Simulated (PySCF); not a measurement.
C3H6FGaO

```xyz
12

C    -0.9314    1.1699    0.3610
C    -0.4752   -0.0560    0.1497
C    -1.3104   -1.2139   -0.3065
O     0.8350   -0.3895    0.3520
Ga    2.4077    0.3157    0.1770
F     2.7090    1.8165   -0.6623
H    -0.2563    1.9563    0.6693
H    -1.9695    1.4156    0.2358
H    -1.2117   -2.0364    0.3999
H    -0.9531   -1.5613   -1.2757
H    -2.3535   -0.9266   -0.3881
H     3.5107   -0.4911    0.8060
```

Geometry: GFN2-xTB.

Theory: PySCF 2.14.0, CAM-B3LYP/def2-SVPD, SCF density, gas phase.

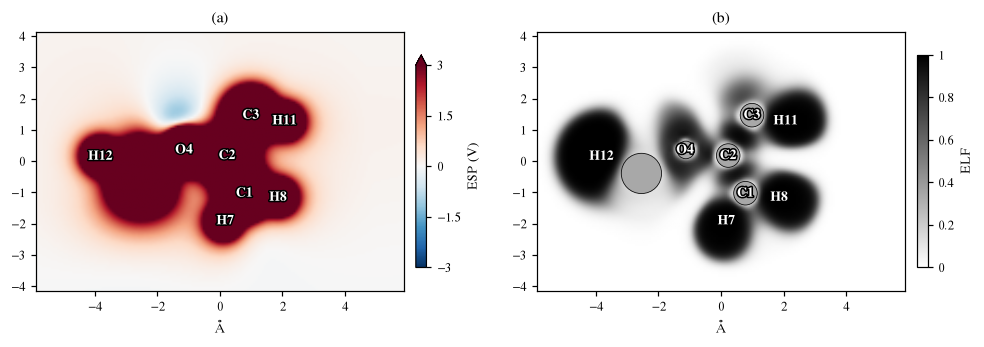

Figure 1. (a) electrostatic potential; (b) ELF on the plane of atoms C3, C2 and O4. Grey discs cover the atomic cores in the ELF map.

### Describe what can be read from this map.

The plane passes through C, O and H nuclei.
C–C (1.33 Å): the ELF peaks at about 0.95 between the atoms; a short, multiple covalent bond.
C–O (1.37 Å): the ELF peaks at about 0.90 between the atoms; a polar covalent bond.
C–H (1.07 Å): the ELF climbs to about 1 towards the hydrogen, as it does in any bond to H: a covalent bond by its length.
C–C (1.50 Å): the ELF peaks at about 0.95 between the atoms; localised, covalent bonding.
The ELF also peaks beside O4, away from the bonds: lone-pair regions.
In this plane, outside the dense part of the molecule, the potential is most negative (−1.1 V) near O4.

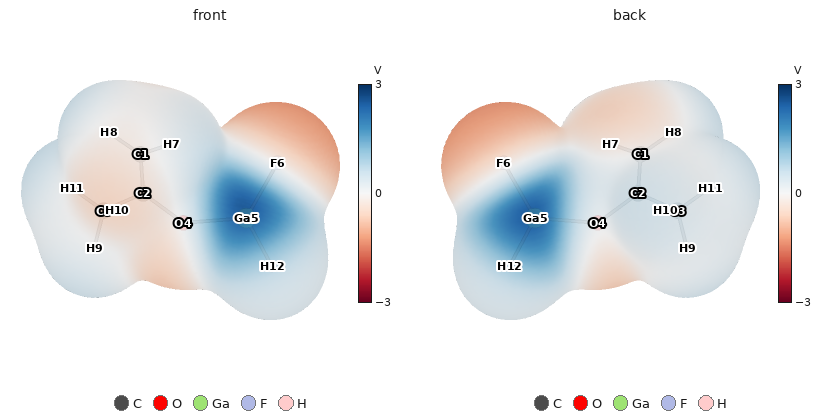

Figure 2. The molecular electrostatic potential painted on the density surface at 0.001 e/bohr³, seen from the front and from behind; red is negative and blue positive.

### Which sites attract a positive test charge, and which a negative one?

A positive charge is drawn to the negative regions and a negative charge to the positive ones. The most negative region (about −1.3 V) lies over F6, the most positive (about +2.4 V) over Ga5.

### What dipole moment does the calculation give?

Its dipole moment is 1.67 D.

The TDDFT CAM-B3LYP/def2-SVPD run behind this (12 atoms in its input) took 74 s of wall time on one thread of Arm Neoverse N1, with a peak memory of 0.86 GiB. The host was shared with other jobs.
